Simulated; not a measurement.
**Molecular dynamics, with input and output: GeH4O2 (part 1 of 3)**

GeH4O2, computed with RKS B3LYP-D4/def2-SVP.

It belongs to a series of runs on one base structure; here: dynamics from the highest image of the converged band. Figures and captions count atoms from 1; the log counts them from 0 in places.

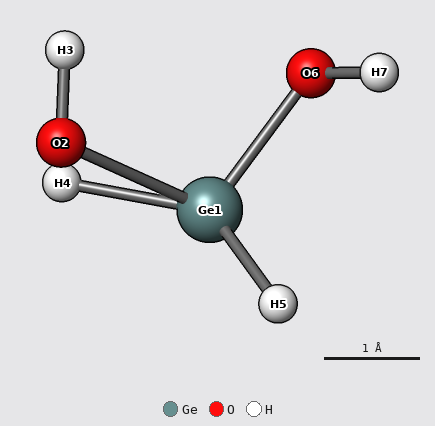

**Figure 1.** The input geometry (ball-and-stick view, seen on its broad side; atoms are numbered from 1 in the order of the input). Sticks mark near contacts. Bond lengths as drawn: Ge–H 1.56 to 1.61 Å, Ge–O 1.79 to 2.02 Å and H–O 0.97 Å.

**The input**
```yaml
crystal:
  periodic: [false, false, false]
  atoms:
    - { symbol: Ge, position_ang: [0.191972, 0.002509, -0.278276] }
    - { symbol: O, position_ang: [0.810814, 0.225946, 1.635575] }
    - { symbol: H, position_ang: [0.749396, -0.644275, 2.069248] }
    - { symbol: H, position_ang: [1.6259, 0.009667, 0.461475] }
    - { symbol: H, position_ang: [-0.911154, 1.097764, -0.457399] }
    - { symbol: O, position_ang: [-0.662913, -1.574586, -0.236165] }
    - { symbol: H, position_ang: [-1.622815, -1.487925, -0.158258] }
basis:
  gaussian: { orbitals: def2-SVP }
hamiltonian:
  xc: b3lyp
  dispersion: d4
md:
  timestep: 0.5
  n_steps: 200
  ensemble: nve
  temperature: 100.0
  initial_velocities: maxwell_boltzmann
  seed: 7683
```

Launch command:
```bash
dft run input.yaml --threads 1 --pin off --max-ram 2048MiB --backend cpu --events-out ev --progress --plain --runs-dir out
```

**Log**
```
Engine: dft, aarch64-unknown-linux-gnu
Functional definition: B3LYP
  parameter a0 = 0.2
  parameter ax = 0.72
  parameter ac = 0.81
  exchange = (1 - a0 - ax)*slater_x + ax*b88_x + a0*exact_x
  correlation = (1 - ac)*vwn_rpa_c + ac*lyp_c
840 factors; integrals over basis functions are off by at most 2.9e-4 eV
mean field evaluation 1: about -60657.1559 eV, gradient 7.4e1 eV
mean field evaluation 2: about -60605.8251 eV, gradient 1.7e2 eV
mean field evaluation 4: about -60666.1446 eV, gradient 1.9e1 eV
mean field evaluation 8: about -60666.8471 eV, gradient 2.2e-1 eV
mean field evaluation 16: about -60666.8473 eV, gradient 1.3e-5 eV
mean field -60666.84725258 eV, -2229.4655150663 hartree, gradient 1.3e-5 eV, S^2 0.000000; 0 other end points of the search recorded, 0 dependent functions left out
the calculation of the forces begins
reference -60666.84746316 eV, -2229.4655228050 hartree; 26, 26 occupied and 54, 54 virtual orbitals, 840 factors
md step     0: t =     0.00 fs  T =   100.0 K  F+E_penalty+E_count = -60667.00014595 eV  E_kin = 0.064630 eV  conserved = -60666.93551595 eV  (26 SCF iters)
these checks for a lower state are left out or cut short: starts, cluster_reference, orbital_swaps, neighbouring_geometries, increment
840 factors; integrals over basis functions are off by at most 2.9e-4 eV
mean field -60666.84677345 eV, -2229.4654974587 hartree, gradient 4.7e-5 eV, S^2 0.000000; 0 other end points of the search recorded, 0 dependent functions left out
the calculation of the forces begins
reference -60666.84698390 eV, -2229.4655051927 hartree; 26, 26 occupied and 54, 54 virtual orbitals, 840 factors
md step     1: t =     0.50 fs  T =    99.2 K  F+E_penalty+E_count = -60666.99964232 eV  E_kin = 0.064138 eV  conserved = -60666.93550475 eV  (27 SCF iters)
[... from here on the SCF iterations and repeated set-up lines of each step are left out, up to the last step ...]
md step     2: t =     1.00 fs  T =    96.7 K  F+E_penalty+E_count = -60666.99795247 eV  E_kin = 0.062475 eV  conserved = -60666.93547788 eV  (27 SCF iters)
md step     3: t =     1.50 fs  T =    92.9 K  F+E_penalty+E_count = -60666.99548564 eV  E_kin = 0.060038 eV  conserved = -60666.93544717 eV  (27 SCF iters)
md step     4: t =     2.00 fs  T =    88.6 K  F+E_penalty+E_count = -60666.99271112 eV  E_kin = 0.057286 eV  conserved = -60666.93542541 eV  (27 SCF iters)
md step     5: t =     2.50 fs  T =    84.4 K  F+E_penalty+E_count = -60666.98994878 eV  E_kin = 0.054525 eV  conserved = -60666.93542347 eV  (27 SCF iters)
md step     6: t =     3.00 fs  T =    80.1 K  F+E_penalty+E_count = -60666.98723254 eV  E_kin = 0.051795 eV  conserved = -60666.93543784 eV  (27 SCF iters)
md step     7: t =     3.50 fs  T =    75.6 K  F+E_penalty+E_count = -60666.98434698 eV  E_kin = 0.048889 eV  conserved = -60666.93545760 eV  (27 SCF iters)
md step     8: t =     4.00 fs  T =    70.4 K  F+E_penalty+E_count = -60666.98099562 eV  E_kin = 0.045527 eV  conserved = -60666.93546896 eV  (27 SCF iters)
md step     9: t =     4.50 fs  T =    64.3 K  F+E_penalty+E_count = -60666.97700915 eV  E_kin = 0.041546 eV  conserved = -60666.93546356 eV  (27 SCF iters)
md step    10: t =     5.00 fs  T =    57.3 K  F+E_penalty+E_count = -60666.97247481 eV  E_kin = 0.037033 eV  conserved = -60666.93544227 eV  (27 SCF iters)
md step    11: t =     5.50 fs  T =    50.0 K  F+E_penalty+E_count = -60666.96772725 eV  E_kin = 0.032314 eV  conserved = -60666.93541306 eV  (24 SCF iters)
md step    12: t =     6.00 fs  T =    43.1 K  F+E_penalty+E_count = -60666.96322174 eV  E_kin = 0.027834 eV  conserved = -60666.93538747 eV  (24 SCF iters)
md step    13: t =     6.50 fs  T =    37.1 K  F+E_penalty+E_count = -60666.95935700 eV  E_kin = 0.023982 eV  conserved = -60666.93537478 eV  (24 SCF iters)
md step    14: t =     7.00 fs  T =    32.4 K  F+E_penalty+E_count = -60666.95633054 eV  E_kin = 0.020952 eV  conserved = -60666.93537874 eV  (24 SCF iters)
md step    15: t =     7.50 fs  T =    28.9 K  F+E_penalty+E_count = -60666.95408181 eV  E_kin = 0.018686 eV  conserved = -60666.93539598 eV  (23 SCF iters)
md step    16: t =     8.00 fs  T =    26.2 K  F+E_penalty+E_count = -60666.95234319 eV  E_kin = 0.016926 eV  conserved = -60666.93541765 eV  (24 SCF iters)
md step    17: t =     8.50 fs  T =    23.7 K  F+E_penalty+E_count = -60666.95077766 eV  E_kin = 0.015345 eV  conserved = -60666.93543300 eV  (24 SCF iters)
md step    18: t =     9.00 fs  T =    21.2 K  F+E_penalty+E_count = -60666.94914902 eV  E_kin = 0.013716 eV  conserved = -60666.93543347 eV  (24 SCF iters)
md step    19: t =     9.50 fs  T =    18.6 K  F+E_penalty+E_count = -60666.94745391 eV  E_kin = 0.012037 eV  conserved = -60666.93541698 eV  (24 SCF iters)
md step    20: t =    10.00 fs  T =    16.3 K  F+E_penalty+E_count = -60666.94594930 eV  E_kin = 0.010559 eV  conserved = -60666.93539055 eV  (27 SCF iters)
md step    21: t =    10.50 fs  T =    15.0 K  F+E_penalty+E_count = -60666.94504581 eV  E_kin = 0.009679 eV  conserved = -60666.93536686 eV  (23 SCF iters)
md step    22: t =    11.00 fs  T =    15.1 K  F+E_penalty+E_count = -60666.94511088 eV  E_kin = 0.009751 eV  conserved = -60666.93535964 eV  (23 SCF iters)
md step    23: t =    11.50 fs  T =    16.9 K  F+E_penalty+E_count = -60666.94627194 eV  E_kin = 0.010901 eV  conserved = -60666.93537143 eV  (23 SCF iters)
md step    24: t =    12.00 fs  T =    20.0 K  F+E_penalty+E_count = -60666.94834794 eV  E_kin = 0.012950 eV  conserved = -60666.93539781 eV  (23 SCF iters)
md step    25: t =    12.50 fs  T =    24.0 K  F+E_penalty+E_count = -60666.95093099 eV  E_kin = 0.015505 eV  conserved = -60666.93542579 eV  (23 SCF iters)
md step    26: t =    13.00 fs  T =    28.1 K  F+E_penalty+E_count = -60666.95358623 eV  E_kin = 0.018144 eV  conserved = -60666.93544259 eV  (24 SCF iters)
md step    27: t =    13.50 fs  T =    31.9 K  F+E_penalty+E_count = -60666.95604906 eV  E_kin = 0.020607 eV  conserved = -60666.93544231 eV  (24 SCF iters)
md step    28: t =    14.00 fs  T =    35.4 K  F+E_penalty+E_count = -60666.95831829 eV  E_kin = 0.022890 eV  conserved = -60666.93542805 eV  (24 SCF iters)
md step    29: t =    14.50 fs  T =    39.0 K  F+E_penalty+E_count = -60666.96061052 eV  E_kin = 0.025201 eV  conserved = -60666.93540910 eV  (24 SCF iters)
md step    30: t =    15.00 fs  T =    43.0 K  F+E_penalty+E_count = -60666.96321504 eV  E_kin = 0.027818 eV  conserved = -60666.93539662 eV  (24 SCF iters)
md step    31: t =    15.50 fs  T =    47.8 K  F+E_penalty+E_count = -60666.96632341 eV  E_kin = 0.030925 eV  conserved = -60666.93539800 eV  (24 SCF iters)
md step    32: t =    16.00 fs  T =    53.4 K  F+E_penalty+E_count = -60666.96991090 eV  E_kin = 0.034496 eV  conserved = -60666.93541477 eV  (24 SCF iters)
md step    33: t =    16.50 fs  T =    59.2 K  F+E_penalty+E_count = -60666.97371158 eV  E_kin = 0.038269 eV  conserved = -60666.93544209 eV  (24 SCF iters)
md step    34: t =    17.00 fs  T =    64.7 K  F+E_penalty+E_count = -60666.97729505 eV  E_kin = 0.041825 eV  conserved = -60666.93547050 eV  (27 SCF iters)
md step    35: t =    17.50 fs  T =    69.2 K  F+E_penalty+E_count = -60666.98021567 eV  E_kin = 0.044726 eV  conserved = -60666.93548948 eV  (27 SCF iters)
md step    36: t =    18.00 fs  T =    72.2 K  F+E_penalty+E_count = -60666.98217673 eV  E_kin = 0.046686 eV  conserved = -60666.93549057 eV  (27 SCF iters)
md step    37: t =    18.50 fs  T =    73.8 K  F+E_penalty+E_count = -60666.98314708 eV  E_kin = 0.047671 eV  conserved = -60666.93547612 eV  (27 SCF iters)
md step    38: t =    19.00 fs  T =    74.1 K  F+E_penalty+E_count = -60666.98335388 eV  E_kin = 0.047901 eV  conserved = -60666.93545282 eV  (27 SCF iters)
md step    39: t =    19.50 fs  T =    73.9 K  F+E_penalty+E_count = -60666.98316312 eV  E_kin = 0.047730 eV  conserved = -60666.93543339 eV  (27 SCF iters)
md step    40: t =    20.00 fs  T =    73.4 K  F+E_penalty+E_count = -60666.98288244 eV  E_kin = 0.047454 eV  conserved = -60666.93542830 eV  (27 SCF iters)
md step    41: t =    20.50 fs  T =    73.0 K  F+E_penalty+E_count = -60666.98259868 eV  E_kin = 0.047159 eV  conserved = -60666.93544014 eV  (27 SCF iters)
md step    42: t =    21.00 fs  T =    72.2 K  F+E_penalty+E_count = -60666.98214143 eV  E_kin = 0.046680 eV  conserved = -60666.93546115 eV  (27 SCF iters)
md step    43: t =    21.50 fs  T =    70.7 K  F+E_penalty+E_count = -60666.98119863 eV  E_kin = 0.045720 eV  conserved = -60666.93547841 eV  (27 SCF iters)
md step    44: t =    22.00 fs  T =    68.1 K  F+E_penalty+E_count = -60666.97951275 eV  E_kin = 0.044032 eV  conserved = -60666.93548117 eV  (27 SCF iters)
md step    45: t =    22.50 fs  T =    64.3 K  F+E_penalty+E_count = -60666.97704688 eV  E_kin = 0.041581 eV  conserved = -60666.93546635 eV  (27 SCF iters)
md step    46: t =    23.00 fs  T =    59.7 K  F+E_penalty+E_count = -60666.97403711 eV  E_kin = 0.038597 eV  conserved = -60666.93543980 eV  (27 SCF iters)
md step    47: t =    23.50 fs  T =    54.9 K  F+E_penalty+E_count = -60666.97091415 eV  E_kin = 0.035505 eV  conserved = -60666.93540912 eV  (27 SCF iters)
md step    48: t =    24.00 fs  T =    50.7 K  F+E_penalty+E_count = -60666.96815909 eV  E_kin = 0.032774 eV  conserved = -60666.93538512 eV  (28 SCF iters)
md step    49: t =    24.50 fs  T =    47.6 K  F+E_penalty+E_count = -60666.96614769 eV  E_kin = 0.030774 eV  conserved = -60666.93537345 eV  (28 SCF iters)
md step    50: t =    25.00 fs  T =    45.9 K  F+E_penalty+E_count = -60666.96506344 eV  E_kin = 0.029690 eV  conserved = -60666.93537368 eV  (28 SCF iters)
md step    51: t =    25.50 fs  T =    45.7 K  F+E_penalty+E_count = -60666.96490497 eV  E_kin = 0.029525 eV  conserved = -60666.93537951 eV  (28 SCF iters)
md step    52: t =    26.00 fs  T =    46.7 K  F+E_penalty+E_count = -60666.96558551 eV  E_kin = 0.030205 eV  conserved = -60666.93538099 eV  (28 SCF iters)
md step    53: t =    26.50 fs  T =    49.1 K  F+E_penalty+E_count = -60666.96709002 eV  E_kin = 0.031722 eV  conserved = -60666.93536801 eV  (28 SCF iters)
md step    54: t =    27.00 fs  T =    53.1 K  F+E_penalty+E_count = -60666.96963244 eV  E_kin = 0.034298 eV  conserved = -60666.93533447 eV  (28 SCF iters)
md step    55: t =    27.50 fs  T =    59.5 K  F+E_penalty+E_count = -60666.97374908 eV  E_kin = 0.038468 eV  conserved = -60666.93528144 eV  (28 SCF iters)
md step    56: t =    28.00 fs  T =    69.7 K  F+E_penalty+E_count = -60666.98028237 eV  E_kin = 0.045066 eV  conserved = -60666.93521607 eV  (28 SCF iters)
md step    57: t =    28.50 fs  T =    85.3 K  F+E_penalty+E_count = -60666.99026400 eV  E_kin = 0.055115 eV  conserved = -60666.93514855 eV  (28 SCF iters)
md step    58: t =    29.00 fs  T =   107.8 K  F+E_penalty+E_count = -60667.00476297 eV  E_kin = 0.069679 eV  conserved = -60666.93508424 eV  (27 SCF iters)
md step    59: t =    29.50 fs  T =   138.9 K  F+E_penalty+E_count = -60667.02480745 eV  E_kin = 0.089789 eV  conserved = -60666.93501893 eV  (27 SCF iters)
md step    60: t =    30.00 fs  T =   180.3 K  F+E_penalty+E_count = -60667.05145569 eV  E_kin = 0.116516 eV  conserved = -60666.93493931 eV  (27 SCF iters)
md step    61: t =    30.50 fs  T =   233.9 K  F+E_penalty+E_count = -60667.08600474 eV  E_kin = 0.151174 eV  conserved = -60666.93483120 eV  (27 SCF iters)
md step    62: t =    31.00 fs  T =   302.5 K  F+E_penalty+E_count = -60667.13022202 eV  E_kin = 0.195532 eV  conserved = -60666.93469050 eV  (27 SCF iters)
md step    63: t =    31.50 fs  T =   389.7 K  F+E_penalty+E_count = -60667.18642892 eV  E_kin = 0.251890 eV  conserved = -60666.93453910 eV  (27 SCF iters)
md step    64: t =    32.00 fs  T =   499.4 K  F+E_penalty+E_count = -60667.25722151 eV  E_kin = 0.322781 eV  conserved = -60666.93444033 eV  (27 SCF iters, 3 dispersion substeps)
md step    65: t =    32.50 fs  T =   634.4 K  F+E_penalty+E_count = -60667.34456598 eV  E_kin = 0.410035 eV  conserved = -60666.93453050 eV  (26 SCF iters, 3 dispersion substeps)
md step    66: t =    33.00 fs  T =   793.5 K  F+E_penalty+E_count = -60667.44789230 eV  E_kin = 0.512845 eV  conserved = -60666.93504731 eV  (26 SCF iters, 3 dispersion substeps)
md step    67: t =    33.50 fs  T =   966.3 K  F+E_penalty+E_count = -60667.56084028 eV  E_kin = 0.624526 eV  conserved = -60666.93631414 eV  (26 SCF iters, 3 dispersion substeps)
md step    68: t =    34.00 fs  T =  1127.4 K  F+E_penalty+E_count = -60667.66714419 eV  E_kin = 0.728623 eV  conserved = -60666.93852142 eV  (26 SCF iters, 3 dispersion substeps)
md step    69: t =    34.50 fs  T =  1234.9 K  F+E_penalty+E_count = -60667.73919678 eV  E_kin = 0.798118 eV  conserved = -60666.94107847 eV  (26 SCF iters, 3 dispersion substeps)
md step    70: t =    35.00 fs  T =  1248.1 K  F+E_penalty+E_count = -60667.74845526 eV  E_kin = 0.806648 eV  conserved = -60666.94180738 eV  (26 SCF iters, 3 dispersion substeps)
md step    71: t =    35.50 fs  T =  1174.0 K  F+E_penalty+E_count = -60667.69672716 eV  E_kin = 0.758752 eV  conserved = -60666.93797533 eV  (26 SCF iters, 3 dispersion substeps)
md step    72: t =    36.00 fs  T =  1110.0 K  F+E_penalty+E_count = -60667.64875738 eV  E_kin = 0.717405 eV  conserved = -60666.93135212 eV  (25 SCF iters, 3 dispersion substeps)
md step    73: t =    36.50 fs  T =  1190.5 K  F+E_penalty+E_count = -60667.69939383 eV  E_kin = 0.769449 eV  conserved = -60666.92994480 eV  (26 SCF iters, 3 dispersion substeps)
md step    74: t =    37.00 fs  T =  1439.4 K  F+E_penalty+E_count = -60667.86676086 eV  E_kin = 0.930311 eV  conserved = -60666.93644940 eV  (25 SCF iters, 3 dispersion substeps)
md step    75: t =    37.50 fs  T =  1726.8 K  F+E_penalty+E_count = -60668.05929367 eV  E_kin = 1.116034 eV  conserved = -60666.94325941 eV  (25 SCF iters, 3 dispersion substeps)
md step    76: t =    38.00 fs  T =  1903.3 K  F+E_penalty+E_count = -60668.17502684 eV  E_kin = 1.230123 eV  conserved = -60666.94490352 eV  (26 SCF iters, 3 dispersion substeps)
md step    77: t =    38.50 fs  T =  1916.9 K  F+E_penalty+E_count = -60668.18158408 eV  E_kin = 1.238879 eV  conserved = -60666.94270476 eV  (26 SCF iters, 3 dispersion substeps)
md step    78: t =    39.00 fs  T =  1803.7 K  F+E_penalty+E_count = -60668.10530429 eV  E_kin = 1.165739 eV  conserved = -60666.93956550 eV  (26 SCF iters, 3 dispersion substeps)
md step    79: t =    39.50 fs  T =  1630.6 K  F+E_penalty+E_count = -60667.99084892 eV  E_kin = 1.053865 eV  conserved = -60666.93698348 eV  (26 SCF iters, 3 dispersion substeps)
md step    80: t =    40.00 fs  T =  1457.5 K  F+E_penalty+E_count = -60667.87724095 eV  E_kin = 0.941982 eV  conserved = -60666.93525884 eV  (26 SCF iters, 3 dispersion substeps)
md step    81: t =    40.50 fs  T =  1326.5 K  F+E_penalty+E_count = -60667.79155440 eV  E_kin = 0.857316 eV  conserved = -60666.93423848 eV  (26 SCF iters, 3 dispersion substeps)
md step    82: t =    41.00 fs  T =  1263.3 K  F+E_penalty+E_count = -60667.75020433 eV  E_kin = 0.816479 eV  conserved = -60666.93372506 eV  (26 SCF iters, 3 dispersion substeps)
md step    83: t =    41.50 fs  T =  1281.1 K  F+E_penalty+E_count = -60667.76156858 eV  E_kin = 0.827951 eV  conserved = -60666.93361807 eV  (28 SCF iters, 3 dispersion substeps)
md step    84: t =    42.00 fs  T =  1382.5 K  F+E_penalty+E_count = -60667.82743988 eV  E_kin = 0.893486 eV  conserved = -60666.93395403 eV  (26 SCF iters, 3 dispersion substeps)
md step    85: t =    42.50 fs  T =  1558.9 K  F+E_penalty+E_count = -60667.94241903 eV  E_kin = 1.007508 eV  conserved = -60666.93491059 eV  (26 SCF iters, 3 dispersion substeps)
md step    86: t =    43.00 fs  T =  1786.2 K  F+E_penalty+E_count = -60668.09122433 eV  E_kin = 1.154448 eV  conserved = -60666.93677613 eV  (26 SCF iters, 3 dispersion substeps)
md step    87: t =    43.50 fs  T =  2019.2 K  F+E_penalty+E_count = -60668.24476993 eV  E_kin = 1.304982 eV  conserved = -60666.93978798 eV  (25 SCF iters, 3 dispersion substeps)
md step    88: t =    44.00 fs  T =  2188.4 K  F+E_penalty+E_count = -60668.35796741 eV  E_kin = 1.414391 eV  conserved = -60666.94357676 eV  (26 SCF iters, 3 dispersion substeps)
md step    89: t =    44.50 fs  T =  2215.4 K  F+E_penalty+E_count = -60668.37785499 eV  E_kin = 1.431794 eV  conserved = -60666.94606056 eV  (25 SCF iters, 3 dispersion substeps)
md step    90: t =    45.00 fs  T =  2063.4 K  F+E_penalty+E_count = -60668.27676840 eV  E_kin = 1.333585 eV  conserved = -60666.94318321 eV  (26 SCF iters, 3 dispersion substeps)
md step    91: t =    45.50 fs  T =  1815.9 K  F+E_penalty+E_count = -60668.10743119 eV  E_kin = 1.173595 eV  conserved = -60666.93383647 eV  (26 SCF iters, 3 dispersion substeps)
md step    92: t =    46.00 fs  T =  1669.8 K  F+E_penalty+E_count = -60668.00638738 eV  E_kin = 1.079195 eV  conserved = -60666.92719281 eV  (25 SCF iters, 3 dispersion substeps)
md step    93: t =    46.50 fs  T =  1752.1 K  F+E_penalty+E_count = -60668.06467142 eV  E_kin = 1.132364 eV  conserved = -60666.93230724 eV  (26 SCF iters, 3 dispersion substeps)
md step    94: t =    47.00 fs  T =  1966.2 K  F+E_penalty+E_count = -60668.21255006 eV  E_kin = 1.270785 eV  conserved = -60666.94176535 eV  (26 SCF iters, 3 dispersion substeps)
md step    95: t =    47.50 fs  T =  2116.0 K  F+E_penalty+E_count = -60668.31300139 eV  E_kin = 1.367582 eV  conserved = -60666.94541921 eV  (25 SCF iters, 3 dispersion substeps)
md step    96: t =    48.00 fs  T =  2102.3 K  F+E_penalty+E_count = -60668.30208868 eV  E_kin = 1.358703 eV  conserved = -60666.94338552 eV  (26 SCF iters, 3 dispersion substeps)
md step    97: t =    48.50 fs  T =  1949.9 K  F+E_penalty+E_count = -60668.19995401 eV  E_kin = 1.260245 eV  conserved = -60666.93970920 eV  (25 SCF iters, 3 dispersion substeps)
md step    98: t =    49.00 fs  T =  1733.8 K  F+E_penalty+E_count = -60668.05722591 eV  E_kin = 1.120542 eV  conserved = -60666.93668415 eV  (26 SCF iters, 3 dispersion substeps)
md step    99: t =    49.50 fs  T =  1523.0 K  F+E_penalty+E_count = -60667.91904981 eV  E_kin = 0.984287 eV  conserved = -60666.93476258 eV  (26 SCF iters, 3 dispersion substeps)
md step   100: t =    50.00 fs  T =  1364.4 K  F+E_penalty+E_count = -60667.81553924 eV  E_kin = 0.881830 eV  conserved = -60666.93370961 eV  (29 SCF iters, 3 dispersion substeps)
md step   101: t =    50.50 fs  T =  1285.0 K  F+E_penalty+E_count = -60667.76375002 eV  E_kin = 0.830503 eV  conserved = -60666.93324734 eV  (29 SCF iters, 3 dispersion substeps)
md step   102: t =    51.00 fs  T =  1296.7 K  F+E_penalty+E_count = -60667.77128262 eV  E_kin = 0.838026 eV  conserved = -60666.93325702 eV  (28 SCF iters, 3 dispersion substeps)
md step   103: t =    51.50 fs  T =  1398.9 K  F+E_penalty+E_count = -60667.83790915 eV  E_kin = 0.904091 eV  conserved = -60666.93381858 eV  (28 SCF iters, 3 dispersion substeps)
md step   104: t =    52.00 fs  T =  1576.9 K  F+E_penalty+E_count = -60667.95437662 eV  E_kin = 1.019182 eV  conserved = -60666.93519416 eV  (29 SCF iters, 3 dispersion substeps)
md step   105: t =    52.50 fs  T =  1796.4 K  F+E_penalty+E_count = -60668.09872791 eV  E_kin = 1.160988 eV  conserved = -60666.93773992 eV  (28 SCF iters, 3 dispersion substeps)
md step   106: t =    53.00 fs  T =  1996.6 K  F+E_penalty+E_count = -60668.23194433 eV  E_kin = 1.290385 eV  conserved = -60666.94155908 eV  (29 SCF iters, 3 dispersion substeps)
md step   107: t =    53.50 fs  T =  2093.8 K  F+E_penalty+E_count = -60668.29880078 eV  E_kin = 1.353239 eV  conserved = -60666.94556188 eV  (28 SCF iters, 3 dispersion substeps)
```

Run time: a run of the B3LYP-D4/def2-SVP dynamics calculation behind this (7 atoms in its input) took 8.4 min (wall time) on one thread of Arm Neoverse V2, with a peak memory of 0.15 GiB. The host was shared, so the time is rough. The program was a development build.
